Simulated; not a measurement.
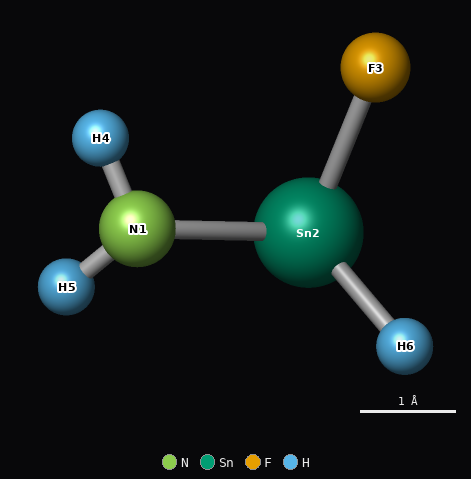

**Figure 1.** The input geometry (ball-and-stick view, seen on its broad side; atoms are numbered from 1 in the order of the input). Sticks mark near contacts. Bond lengths as drawn: F–Sn 1.98 Å, H–N 1.03 Å, H–Sn 1.79 Å and N–Sn 2.10 Å.

**Run report: SnNH3F, geometry relaxation**

The run: geometry relaxation of SnNH3F, multiplicity 2. Method and program: UKS wB97M-V/def2-SVP.

Figures and captions count atoms from 1; the log counts them from 0 in places.

## Input file
```yaml
crystal:
  periodic: [false, false, false]
  atoms:
    - { symbol: "N", position_ang: [-0.596636, 0.240408, -0.844478] }
    - { symbol: Sn, position_ang: [0.193722, -0.573881, 0.91893] }
    - { symbol: F, position_ang: [2.105377, -0.394425, 0.445147] }
    - { symbol: H, position_ang: [-0.033572, -0.016898, -1.669372] }
    - { symbol: H, position_ang: [-1.574342, -0.009434, -1.052458] }
    - { symbol: H, position_ang: [-0.05255, 0.69023, 2.15603] }
magnetization:
  spin_polarized: true
  initial_magnetization: 1
basis:
  gaussian: { orbitals: def2-SVP }
hamiltonian:
  xc: { name: wB97M-V }
output:
  forces: true
relax:
  f_tol: 0.003
  max_steps: 120
```

Machine: 1 thread of Arm Neoverse V1, 24 GiB of memory available, shared host.

Run as:
```bash
dft run input.yaml --threads 1 --pin off --max-ram 2560MiB --backend cpu --events-out ev --progress --plain --runs-dir out
```

## What the program printed
```
The last accepted step is kept in [file] (removed where the run ends without a failure and the disk answers)
Engine: dft, aarch64-unknown-linux-gnu
Functional definition: wB97M-V
  parameter omega = 0.3/bohr
  parameter cx = 0.15
  parameter cx01 = 1.007
  parameter cx10 = 0.259
  parameter css00 = 0.443
  parameter css04 = -1.437
  parameter css10 = -4.535
  parameter css20 = -3.390
  parameter css43 = 4.278
  parameter cos00 = 1.000
  parameter cos10 = 1.358
  parameter cos20 = 2.924
  parameter cos21 = -8.812
  parameter cos60 = -1.390
  parameter cos61 = 9.142
  parameter b = 6.0
  parameter c = 0.01
  gx(w, u) = 1 - cx + cx01*u + cx10*w
  gss(w, u) = css00 + css04*u^4 + css10*w + css20*w^2 + css43*w^4*u^3
  gos(w, u) = cos00 + cos10*w + (cos20 + cos21*u)*w^2 + (cos60 + cos61*u)*w^6
  exchange = spin_sum(e_x_unif_sr(omega)*gx(b97_w, b97_u_x)) + cx*exact_x_sr(omega) + exact_x_lr(omega)
  correlation = spin_sum(e_c_pw_mod_same_spin*gss(b97_w, b97_u_same))
      + integral(e_c_pw_mod_opposite_spin*gos(b97_w_opposite, b97_u_opposite)) + vv10(b, c)
838 factors; integrals over basis functions are off by at most 2.1e-4 eV
223 factors; integrals over basis functions are off by at most 6.3e-7 eV
mean field evaluation 1: about -10074.3540 eV, gradient 3.9e1 eV
mean field evaluation 2: about -10070.4085 eV, gradient 5.1e1 eV
mean field evaluation 4: about -10080.5998 eV, gradient 8.0e-1 eV
mean field evaluation 8: about -10080.6263 eV, gradient 6.4e-2 eV
mean field evaluation 16: about -10080.6265 eV, gradient 3.2e-4 eV
mean field -10080.62646573 eV, -370.4561897216 hartree, gradient 4.2e-5 eV, S^2 0.759625; 0 other end points of the search recorded, 0 dependent functions left out
the calculation of the forces begins
reference -10080.62650569 eV, -370.4561911900 hartree; 21, 20 occupied and 48, 49 virtual orbitals, 838 factors
relax step   1: F+E_penalty+E_count = -10080.62646573 eV  Δ(F+E_penalty+E_count) = +0.000e0 eV  max|allowed force component| = 8.207e-1 eV/Å  Δτ_max = 0.0000 Å  (32 SCF iters, accepted)
these checks for a lower state are left out or cut short: starts, cluster_reference, orbital_swaps, neighbouring_geometries, increment
838 factors; integrals over basis functions are off by at most 2.1e-4 eV
223 factors; integrals over basis functions are off by at most 6.2e-7 eV
mean field -10080.66887850 eV, -370.4577483619 hartree, gradient 8.3e-6 eV, S^2 0.756814; 0 other end points of the search recorded, 0 dependent functions left out
the calculation of the forces begins
reference -10080.66891852 eV, -370.4577498326 hartree; 21, 20 occupied and 48, 49 virtual orbitals, 838 factors
relax step   2: F+E_penalty+E_count = -10080.66887850 eV  Δ(F+E_penalty+E_count) = -4.241e-2 eV  max|allowed force component| = 2.754e-1 eV/Å  Δτ_max = 0.0772 Å  (37 SCF iters, accepted)
these checks for a lower state are left out or cut short: starts, cluster_reference, orbital_swaps, neighbouring_geometries, increment
838 factors; integrals over basis functions are off by at most 2.0e-4 eV
223 factors; integrals over basis functions are off by at most 6.2e-7 eV
mean field evaluation 32: about -10080.6755 eV, gradient 3.7e-5 eV
mean field -10080.67546158 eV, -370.4579902860 hartree, gradient 2.0e-5 eV, S^2 0.757226; 0 other end points of the search recorded, 0 dependent functions left out
the calculation of the forces begins
reference -10080.67550156 eV, -370.4579917552 hartree; 21, 20 occupied and 48, 49 virtual orbitals, 838 factors
relax step   3: F+E_penalty+E_count = -10080.67546158 eV  Δ(F+E_penalty+E_count) = -6.583e-3 eV  max|allowed force component| = 1.038e-1 eV/Å  Δτ_max = 0.0342 Å  (36 SCF iters, accepted)
these checks for a lower state are left out or cut short: starts, cluster_reference, orbital_swaps, neighbouring_geometries, increment
838 factors; integrals over basis functions are off by at most 2.0e-4 eV
223 factors; integrals over basis functions are off by at most 6.2e-7 eV
mean field -10080.67553259 eV, -370.4579928952 hartree, gradient 1.3e-5 eV, S^2 0.757211; 0 other end points of the search recorded, 0 dependent functions left out
the calculation of the forces begins
reference -10080.67557258 eV, -370.4579943651 hartree; 21, 20 occupied and 48, 49 virtual orbitals, 838 factors
relax step   4: F+E_penalty+E_count = -10080.67553259 eV  Δ(F+E_penalty+E_count) = -7.100e-5 eV  max|allowed force component| = 8.760e-2 eV/Å  Δτ_max = 0.0168 Å  (35 SCF iters, accepted)
these checks for a lower state are left out or cut short: starts, cluster_reference, orbital_swaps, neighbouring_geometries, increment
838 factors; integrals over basis functions are off by at most 2.0e-4 eV
223 factors; integrals over basis functions are off by at most 6.2e-7 eV
mean field -10080.67622301 eV, -370.4580182677 hartree, gradient 2.0e-5 eV, S^2 0.757242; 0 other end points of the search recorded, 0 dependent functions left out
the calculation of the forces begins
reference -10080.67626298 eV, -370.4580197368 hartree; 21, 20 occupied and 48, 49 virtual orbitals, 838 factors
relax step   5: F+E_penalty+E_count = -10080.67622301 eV  Δ(F+E_penalty+E_count) = -6.904e-4 eV  max|allowed force component| = 1.867e-2 eV/Å  Δτ_max = 0.0105 Å  (30 SCF iters, accepted)
these checks for a lower state are left out or cut short: starts, cluster_reference, orbital_swaps, neighbouring_geometries, increment
838 factors; integrals over basis functions are off by at most 2.0e-4 eV
223 factors; integrals over basis functions are off by at most 6.2e-7 eV
mean field -10080.67625142 eV, -370.4580193118 hartree, gradient 5.5e-5 eV, S^2 0.757242; 0 other end points of the search recorded, 0 dependent functions left out
the calculation of the forces begins
reference -10080.67629139 eV, -370.4580207807 hartree; 21, 20 occupied and 48, 49 virtual orbitals, 838 factors
relax step   6: F+E_penalty+E_count = -10080.67625142 eV  Δ(F+E_penalty+E_count) = -2.841e-5 eV  max|allowed force component| = 8.689e-3 eV/Å  Δτ_max = 0.0027 Å  (25 SCF iters, accepted)
these checks for a lower state are left out or cut short: starts, cluster_reference, orbital_swaps, neighbouring_geometries, increment
838 factors; integrals over basis functions are off by at most 2.0e-4 eV
223 factors; integrals over basis functions are off by at most 6.2e-7 eV
mean field -10080.67626557 eV, -370.4580198318 hartree, gradient 2.2e-5 eV, S^2 0.757234; 0 other end points of the search recorded, 0 dependent functions left out
the calculation of the forces begins
reference -10080.67630554 eV, -370.4580213007 hartree; 21, 20 occupied and 48, 49 virtual orbitals, 838 factors
relax step   7: F+E_penalty+E_count = -10080.67626557 eV  Δ(F+E_penalty+E_count) = -1.415e-5 eV  max|allowed force component| = 2.584e-3 eV/Å  Δτ_max = 0.0042 Å  (29 SCF iters, accepted)
these checks for a lower state are left out or cut short: starts, cluster_reference, orbital_swaps, neighbouring_geometries, increment
838 factors; integrals over basis functions are off by at most 2.0e-4 eV
223 factors; integrals over basis functions are off by at most 6.2e-7 eV
mean field evaluation 64: about -10080.6763 eV, gradient 2.0e-5 eV
mean field -10080.67627078 eV, -370.4580200233 hartree, gradient 2.0e-5 eV, S^2 0.757234; 0 other end points of the search recorded, 0 dependent functions left out
the calculation of the forces begins
reference -10080.67631074 eV, -370.4580214920 hartree; 21, 20 occupied and 48, 49 virtual orbitals, 838 factors
relax step   8: F+E_penalty+E_count = -10080.67627078 eV  Δ(F+E_penalty+E_count) = -5.209e-6 eV  max|allowed force component| = 2.334e-3 eV/Å  Δτ_max = 0.0036 Å  (28 SCF iters, accepted)
```

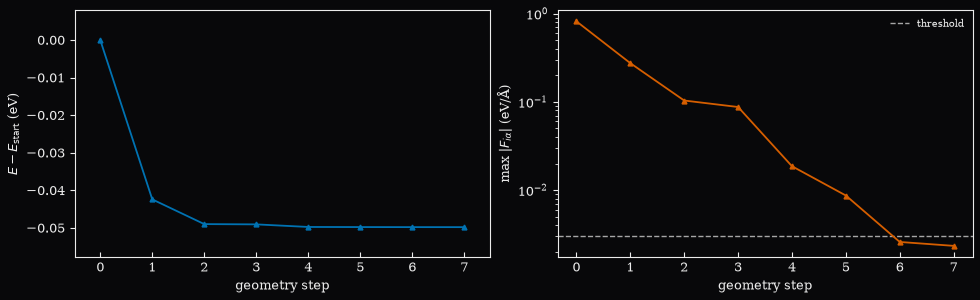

**Figure 2.** Progress of the relaxation, step by step (the first geometry is step 0 here and step 1 in the log).

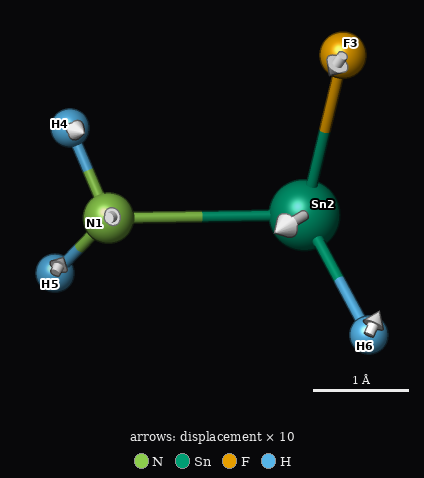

**Figure 3.** The starting structure with the displacements as white arrows, magnified 10 times (ball-and-stick view, seen at a tilt). The two geometries are laid on each other by the best rigid fit. Sn2 moves most after the best rigid fit: 0.056 Å. Largest moves by element: Sn 0.056 Å, F 0.034 Å, H 0.030 Å, N 0.022 Å. Among the contacts that change: N1–Sn2 2.097 → 2.044 Å, Sn2–H6 1.786 → 1.742 Å, Sn2–F3 1.978 → 1.949 Å, N1–H4 1.031 → 1.021 Å. Among the angles that change: N1–Sn2–H6 104.8° → 108.4°. After 7 geometry steps the energy has fallen by 0.050 eV. The largest force component goes from 0.82 to 0.0023 eV/Å. (Atoms are counted from 1 in the order of the input.)

```
838 factors; integrals over basis functions are off by at most 2.0e-4 eV
223 factors; integrals over basis functions are off by at most 6.2e-7 eV
mean field -10080.67627078 eV, -370.4580200233 hartree, gradient 2.0e-5 eV, S^2 0.757234; 1 other end points of the search recorded, 0 dependent functions left out
the calculation of the forces begins
reference -10080.67631074 eV, -370.4580214920 hartree; 21, 20 occupied and 48, 49 virtual orbitals, 838 factors
Total energy: -10080.67631074 eV, -370.4580214920 hartree
Atom 0 at    -0.596669     0.220060    -0.837671 Å, force     0.000153     0.000413     0.002334 eV/Å
Atom 1 at     0.181234    -0.522387     0.901162 Å, force     0.000203     0.000270    -0.001118 eV/Å
Atom 2 at     2.072064    -0.402654     0.443121 Å, force    -0.000260    -0.000157     0.000215 eV/Å
Atom 3 at    -0.022732    -0.000268    -1.652444 Å, force    -0.002270    -0.000391     0.000005 eV/Å
Atom 4 at    -1.561240    -0.028495    -1.053304 Å, force     0.001885    -0.000448    -0.002246 eV/Å
Atom 5 at    -0.030659     0.669744     2.152936 Å, force     0.000290     0.000312     0.000809 eV/Å
Dipole moment:    -0.624338    -0.257576    -0.045476 e Å
```

## Trajectory as extended XYZ (Å, eV, eV/Å), 8 frames, from step=1 to step=8
```
6
Properties=species:S:1:pos:R:3:forces:R:3 step=1 energy=-10080.62647
N    -0.5966    0.2404   -0.8445    0.0735  -0.5169   0.1773
Sn    0.1937   -0.5739    0.9189    0.2853   0.8207  -0.4980
F     2.1054   -0.3944    0.4451   -0.6017  -0.1008   0.1720
H    -0.0336   -0.0169   -1.6694   -0.2156   0.0945   0.3240
H    -1.5743   -0.0094   -1.0525    0.3899   0.0847   0.0844
H    -0.0525    0.6902    2.1560    0.0686  -0.3821  -0.2598
6
Properties=species:S:1:pos:R:3:forces:R:3 step=2 energy=-10080.66888
N    -0.5874    0.2426   -0.8486   -0.0462  -0.1201  -0.1722
Sn    0.1833   -0.5013    0.8947    0.0640  -0.2754  -0.1954
F     2.0778   -0.3826    0.4485   -0.0197   0.0094   0.0137
H    -0.0332   -0.0566   -1.6577   -0.0837   0.0937   0.1203
H    -1.5615   -0.0025   -1.0426    0.1203   0.0518   0.0362
H    -0.0371    0.6365    2.1594   -0.0347   0.2405   0.1975
6
Properties=species:S:1:pos:R:3:forces:R:3 step=3 energy=-10080.67546
N    -0.5930    0.2336   -0.8416    0.0028  -0.0887  -0.1038
Sn    0.1846   -0.5210    0.8953    0.0020  -0.0095  -0.0138
F     2.0784   -0.3952    0.4520   -0.0007  -0.0030  -0.0057
H    -0.0319   -0.0225   -1.6583   -0.0416   0.0496   0.0776
H    -1.5611   -0.0188   -1.0456    0.0438   0.0298   0.0223
H    -0.0350    0.6598    2.1520   -0.0063   0.0219   0.0234
6
Properties=species:S:1:pos:R:3:forces:R:3 step=4 energy=-10080.67553
N    -0.5888    0.2174   -0.8418   -0.0521   0.0002   0.0079
Sn    0.1835   -0.5182    0.9043   -0.0168  -0.0480  -0.0876
F     2.0721   -0.3952    0.4430    0.0299   0.0026   0.0117
H    -0.0302   -0.0151   -1.6639    0.0317  -0.0054   0.0348
H    -1.5597   -0.0151   -1.0494    0.0109   0.0081   0.0207
H    -0.0349    0.6621    2.1616   -0.0037   0.0425   0.0126
6
Properties=species:S:1:pos:R:3:forces:R:3 step=5 energy=-10080.67622
N    -0.5938    0.2210   -0.8388   -0.0169  -0.0051  -0.0054
Sn    0.1843   -0.5231    0.8996   -0.0075  -0.0001  -0.0013
F     2.0760   -0.3999    0.4474    0.0057   0.0007  -0.0021
H    -0.0287   -0.0074   -1.6573    0.0187   0.0005  -0.0012
H    -1.5612   -0.0216   -1.0494   -0.0010   0.0039   0.0107
H    -0.0345    0.6669    2.1523    0.0009   0.0001  -0.0006
6
Properties=species:S:1:pos:R:3:forces:R:3 step=6 energy=-10080.67625
N    -0.5945    0.2204   -0.8384   -0.0040  -0.0027  -0.0087
Sn    0.1837   -0.5233    0.8998   -0.0021   0.0014   0.0027
F     2.0753   -0.4004    0.4464    0.0012   0.0001  -0.0013
H    -0.0269   -0.0057   -1.6560    0.0053   0.0015   0.0040
H    -1.5615   -0.0227   -1.0499   -0.0013   0.0011   0.0039
H    -0.0340    0.6677    2.1519    0.0009  -0.0015  -0.0006
6
Properties=species:S:1:pos:R:3:forces:R:3 step=7 energy=-10080.67627
N    -0.5958    0.2201   -0.8382   -0.0006  -0.0003  -0.0016
Sn    0.1825   -0.5226    0.9004   -0.0011  -0.0010  -0.0001
F     2.0738   -0.4018    0.4450   -0.0006   0.0006  -0.0008
H    -0.0247   -0.0026   -1.6543   -0.0009   0.0001   0.0025
H    -1.5616   -0.0259   -1.0516    0.0026   0.0001  -0.0003
H    -0.0322    0.6688    2.1525    0.0007   0.0004   0.0003
6
Properties=species:S:1:pos:R:3:forces:R:3 step=8 energy=-10080.67627
N    -0.5967    0.2201   -0.8377    0.0002   0.0004   0.0023
Sn    0.1812   -0.5224    0.9012    0.0002   0.0003  -0.0011
F     2.0721   -0.4027    0.4431   -0.0003  -0.0002   0.0002
H    -0.0227   -0.0003   -1.6524   -0.0023  -0.0004   0.0000
H    -1.5612   -0.0285   -1.0533    0.0019  -0.0004  -0.0022
H    -0.0307    0.6697    2.1529    0.0003   0.0003   0.0008
```

## Summary

| quantity | value |
| --- | --- |
| outcome | converged |
| total energy | −10080.6763 eV |
| mean-field energy | −10080.6763 eV |
| ⟨S²⟩ | 0.757 |
| largest force (length of the vector) at the end | 0.003 eV/Å |
| wall time | 2.1 min |
| peak memory | 0.32 GiB |
